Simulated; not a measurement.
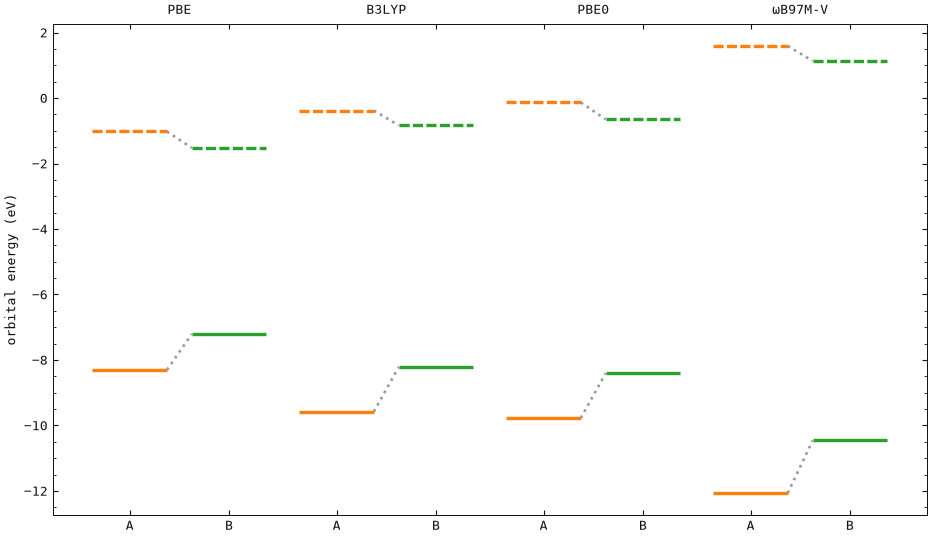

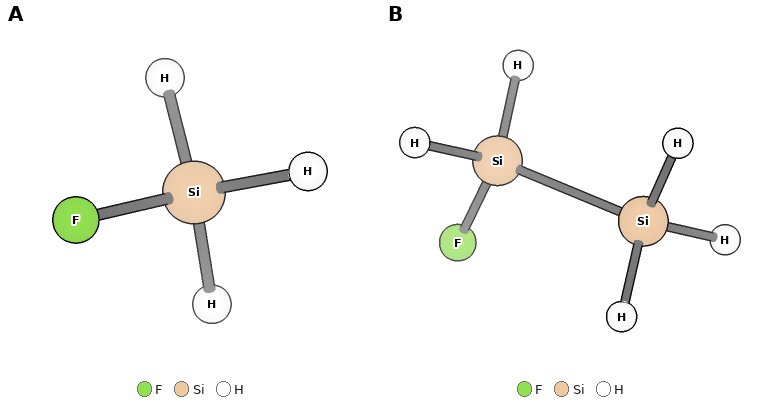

One change: A, SiH₃F (SMILES F[SiH3]), becomes B, Si₂H₅F (SMILES F[SiH2][SiH3]). H on Si is replaced by SiH₃. HOMO (solid) and LUMO (dashed) computed in def2-TZVPP at PBE0-D4/def2-TZVP geometries, both minima by their frequencies, gas phase. Empty levels above zero depend strongly on the basis.

What does the change do to HOMO and LUMO?

PBE: the HOMO rises by 1.09 eV, the LUMO falls by 0.50 eV, and the separation goes from 7.28 to 5.68 eV. B3LYP: the HOMO rises by 1.36 eV, the LUMO falls by 0.45 eV, and the separation goes from 9.19 to 7.38 eV. PBE0: the HOMO rises by 1.36 eV, the LUMO falls by 0.52 eV, and the separation goes from 9.64 to 7.75 eV. ωB97M-V: the HOMO rises by 1.60 eV, the LUMO falls by 0.46 eV, and the separation goes from 13.65 to 11.59 eV.

Do the functionals agree on the effect?

They agree on the direction for both levels; the HOMO shift lies between 1.09 and 1.60 eV and the LUMO shift between −0.52 and −0.45 eV, while the separations themselves differ by up to 6.4 eV between functionals.
